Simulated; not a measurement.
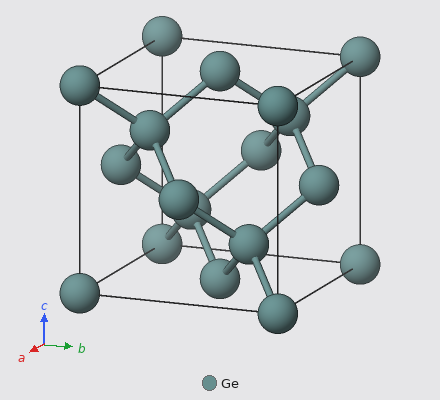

Ge (Fd-3m, No. 227): a calculation's starting geometry.

```cif
data_structure
_symmetry_space_group_name_H-M 'Fd-3m:1'
_symmetry_Int_Tables_number 227
_cell_length_a 5.6296
_cell_length_b 5.6296
_cell_length_c 5.6296
_cell_angle_alpha 90.000
_cell_angle_beta 90.000
_cell_angle_gamma 90.000
_cell_volume 178.41
loop_
_atom_site_label
_atom_site_type_symbol
_atom_site_symmetry_multiplicity
_atom_site_Wyckoff_symbol
_atom_site_fract_x
_atom_site_fract_y
_atom_site_fract_z
_atom_site_occupancy
Ge1 Ge 8 a 0.00000 0.00000 0.00000 1
```

### What will a Z-contrast image along [111] show? The image is simulated as a sum over atoms of Z^1.7, blurred by a 1.30 Å probe (no channelling). The probe carries 15 % of its weight in a tail 2.5 times as wide. Shot noise was added.

The columns repeat on a hexagonal net with a repeat of 2.30 Å (plane group p6mm). All columns are alike (Ge). The shortest distance between visible columns is 2.30 Å in projection. Along the beam the structure repeats every 9.75 Å (by the cell; the image doesn't show it).

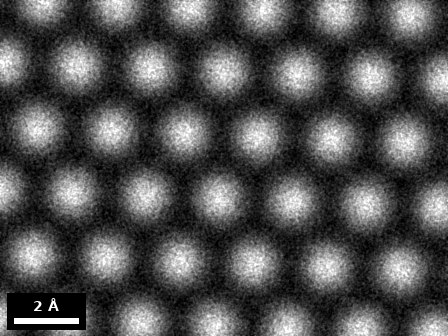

The simulated image.

A run of the calculation behind this (2 atoms in its input) took 0.92 s (wall time) on 4 threads (processor not recorded). The program was a development build.
